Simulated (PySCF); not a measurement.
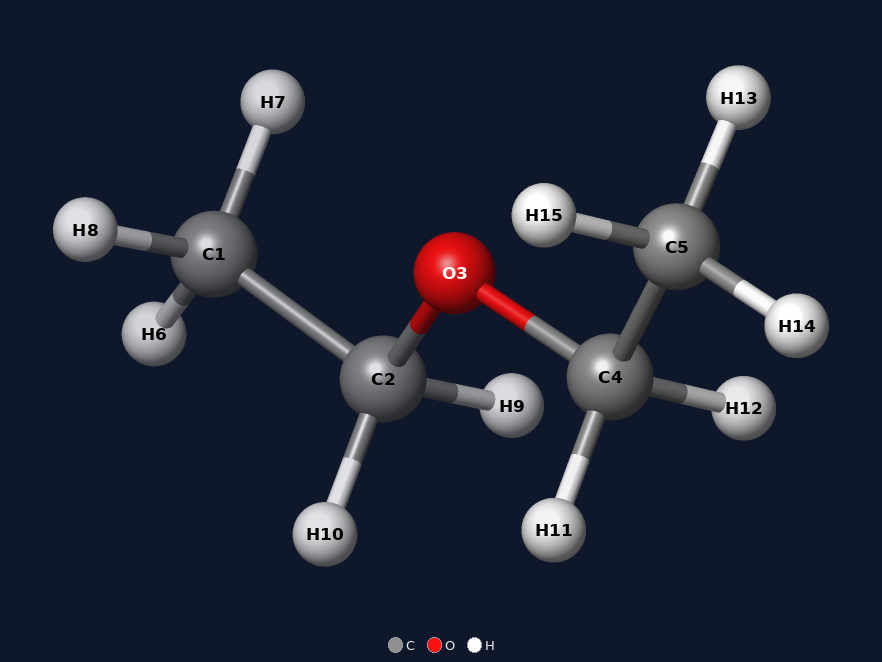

The computed structure is the end point of a PBE0-D3(BJ)/def2-SVP optimisation. No frequency run is at hand to confirm it as a minimum. Electric field gradients from the ground-state density, PBE0/pcSseg-1 in benzene (IEF-PCM) (PySCF 2.14.0), non-relativistic apart from any core potentials.

Give the largest field-gradient component, the quadrupole coupling constant and the asymmetry for 17O at O3 (Q = −25.6 mb), 2H at H6 (Q = 2.86 mb), 2H at H7 (Q = 2.86 mb).

```tsv
atom	V_zz (a.u.)	e²qQ/h (MHz)	η
O3	−1.972	11.86	0.97
H6	0.293	0.197	0.03
H7	0.292	0.196	0.03
```

Cost: the PBE0/pcSseg-1 NMR shielding run behind this (15 atoms in its input) took 12 s (wall time) on one thread of Arm Neoverse V1, with a peak memory of 0.73 GiB. The host was shared with other jobs.
